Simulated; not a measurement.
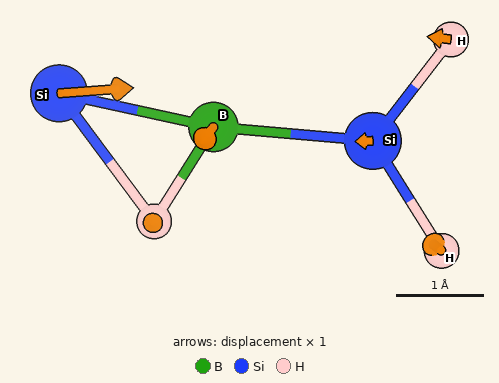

This is a relaxation of BSi$_{2}$H$_{3}$. The starting structure is drawn; orange arrows show the displacements, at their true length. The two geometries are superimposed by the best rigid fit.

The picture is a ball-and-stick view, seen face on.

All numbers below come from an electronic-structure code, RKS PBE0-D4/def2-TZVP.

Input file:
```yaml
crystal:
  periodic: [false, false, false]
  atoms:
    - {symbol: B, position_ang: [0.508182, 0.146742, 0.584241]}
    - {symbol: Si, position_ang: [-0.728052, 0.138732, -0.812695]}
    - {symbol: Si, position_ang: [1.651693, 0.371675, 2.017396]}
    - {symbol: H, position_ang: [-1.198581, -1.064175, -1.583689]}
    - {symbol: H, position_ang: [-1.405439, 1.380612, -1.316367]}
    - {symbol: H, position_ang: [1.030237, -0.998240, 0.941949]}
basis:
  gaussian: {orbitals: def2-TZVP}
hamiltonian: {xc: pbe0, dispersion: d4}
relax: {f_tol: 0.005, max_steps: 200}
```

Run as
```bash
dft run in.yaml --threads 2 --pin off --events-out ev --progress --plain --max-ram 4352MiB
```

Question: Atoms of which element are displaced furthest, and by how much?

Answer: Silicon: up to 1.05 Å, against 0.77 Å for boron.

Question: What did the optimiser do to the structure, and how much energy did it gain?

Answer: Si3 moves most after the best rigid fit: 1.05 Å. By element the largest moves are Si 1.05 Å, B 0.77 Å, H 0.50 Å. Among the contacts that change: Si2–Si3 3.705 → 2.823 Å, B1–H6 1.308 → 1.276 Å, B1–Si2 1.865 → 1.840 Å, Si2–H5 1.502 → 1.484 Å. Among the angles between lasting bonds that change: Si2–B1–Si3 172.6° → 100.5°, Si2–B1–H6 117.7° → 108.5°. The energy falls by 4.91 kcal/mol in 23 accepted moves (27 points after the start). The largest force component goes from 0.5 to 0.0017 eV/Å. The line search rejected the trial steps at points 7, 9, 13, 23 of the run, counted from 0.

Cost: the PBE0-D4/def2-TZVP run behind this (6 atoms in its input) took 86 s of wall time on 2 threads of Arm Neoverse N1. The host was shared with other jobs. The program was a development build.
